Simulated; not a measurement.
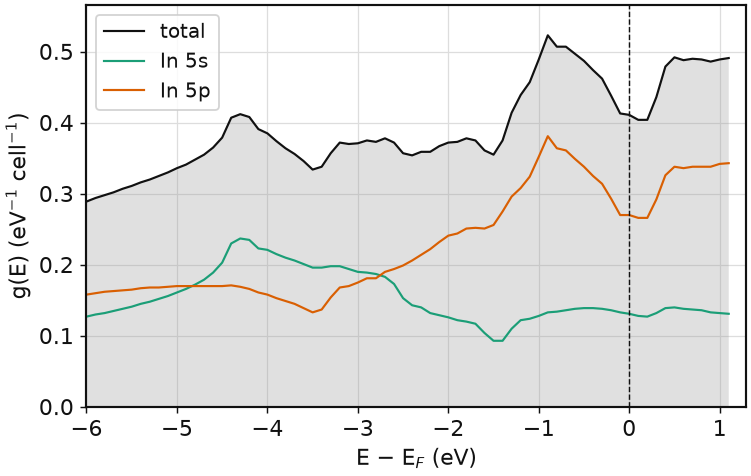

Density of states. Energies are counted from the Fermi level. The partial curves are projected on Löwdin-orthogonalised atomic shells.

The input:

```
crystal:
  lattice:
    - [-1.599769018, 1.599769018, 2.4920426347]
    - [1.599769018, -1.599769018, 2.4920426347]
    - [1.599769018, 1.599769018, -2.4920426347]
  atoms:
    - { symbol: In, position: [0.0, 0.0, 0.0] }
basis:
  ecutwfc: 600
  ecutrho_ratio: 5
kpoints:
  mp_grid: { grid: [18, 18, 18] }
  band_path:
    path:
      - [[0.0, 0.0, 0.0], [0.0, 0.0, 0.5], [0.25, 0.25, 0.25], [0.0, 0.5, 0.0], [0.0, 0.0, 0.0], [0.5, 0.5, -0.5], [0.35302524, 0.64697476, -0.35302524]]
      - [[-0.35302524, 0.35302524, 0.35302524], [0.0, 0.0, 0.0]]
      - [[0.0, 0.0, 0.5], [-0.20605048, 0.20605048, 0.5]]
      - [[0.5, 0.5, -0.20605048], [0.5, 0.5, -0.5]]
    npoints: 14
hamiltonian:
  xc: pbesol
scf:
  occupations: { method: gaussian, width: 0.05 }
output:
  forces: true
  stress: true
  eigenvalues: true
  populations: true
  dos: { projected: true, de: 0.02, nscf_kmesh: { grid: [27, 27, 27] } }
  bader: true
```

Q: Metal or insulator, and how many states lie at the Fermi level?

A: It is a metal. The density of states at the Fermi level is about 0.41 per eV and cell (mean within 0.25 eV).

Q: What carries the states at the Fermi level?

A: By projected weight, the states within 0.3 eV of the Fermi level are In 5p (70 %) and In 5s (30 %).

Time and hardware: the PBEsol single point behind this took 6.7 s on 4 threads (processor not recorded). The program was a development build.
